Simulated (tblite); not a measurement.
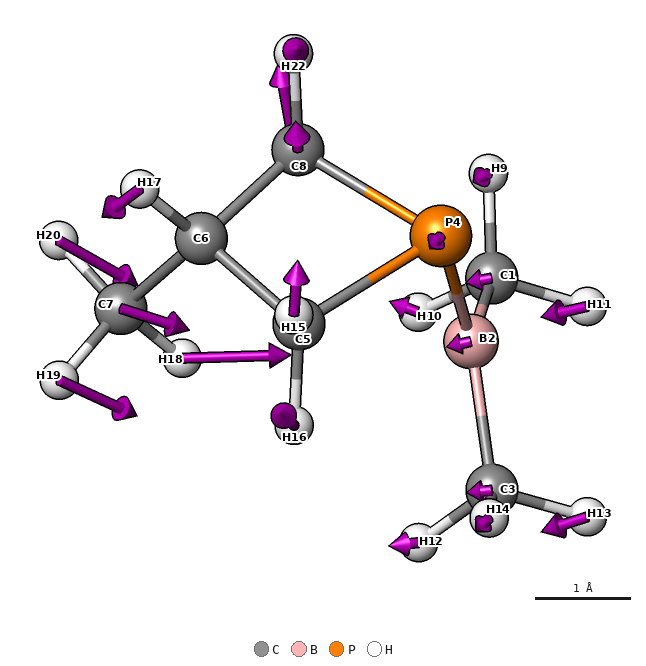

This is a relaxation of C₆H₁₄BP. The starting structure is drawn; purple arrows show the displacements, magnified 3 times. The two geometries are superimposed by the best rigid fit.

The picture is a ball-and-stick view, seen from a free direction.

Theory: GFN2-xTB geometry optimisation, gas phase (tblite 0.8.0). 

> What happened in the run?

Over 68 geometry steps the energy falls by 6.67 kcal/mol. An H atom moves most after the best rigid fit: 0.39 Å. By element the largest moves are H 0.39 Å, C 0.28 Å, B 0.09 Å, P 0.08 Å. Some distances before and after: B–P 1.950 → 1.896 Å, C–H 1.122 → 1.089 Å, C–C 1.516 → 1.539 Å, C–C 1.536 → 1.519 Å. Among the angles between lasting bonds that change: B–P–C 97.7° → 102.7°, P–C–C 95.8° → 91.9°, P–C–H 113.2° → 116.5°. Cost: 0.55 s on 1 thread of Arm Neoverse V1, on a shared host.
